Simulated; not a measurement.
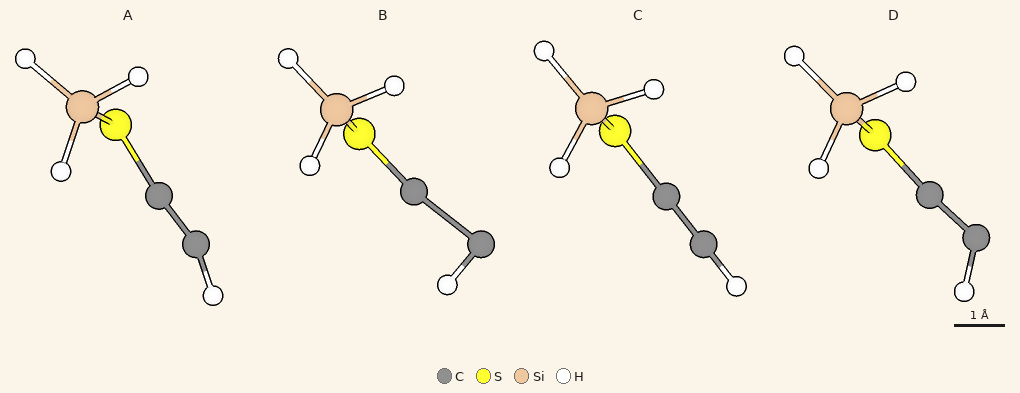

4 geometries from one relaxation of C₂H₄SSi, in shuffled order. A ball-and-stick model, seen from a free direction.



Computed with an electronic-structure code, RKS PBE-D4/def2-SVP. (force threshold 0.03 eV/Å; at most 250 steps)

**Put them in the order of the run, from the start to the converged end.**

B, D, A, C. They are steps 0, 4, 6, 11, at +603.4 kJ/mol, +54.6 kJ/mol, +7.13 kJ/mol relative to the last. An H atom moves most after the best rigid fit: 0.70 Å. Largest moves by element: H 0.70 Å, C 0.65 Å, S 0.33 Å, Si 0.07 Å. Among the contacts that change: C–C 1.712 → 1.228 Å, S–Si 1.820 → 2.187 Å, C–S 1.600 → 1.696 Å, H–Si 1.420 → 1.500 Å. Among the angles between lasting bonds that change: C–C–H 88.4° → 179.9°, C–S–Si 107.0° → 97.2°, C–C–S 170.2° → 177.6°. Over 9 accepted moves (11 points after the start) the energy falls by 603.4 kJ/mol. Largest force component: 9 eV/Å at the start, 0.024 eV/Å at the end. The line search rejected the trial steps at points 2, 9 of the run, counted from 0.

Cost: the run behind this (8 atoms in its input) took 19 s (wall time) on 2 threads of Arm Neoverse V1. Command: `dft run in.yaml --threads 2 --pin off --events-out ev --progress --plain --max-ram 4352MiB`. The host was shared, and the program was a development build.
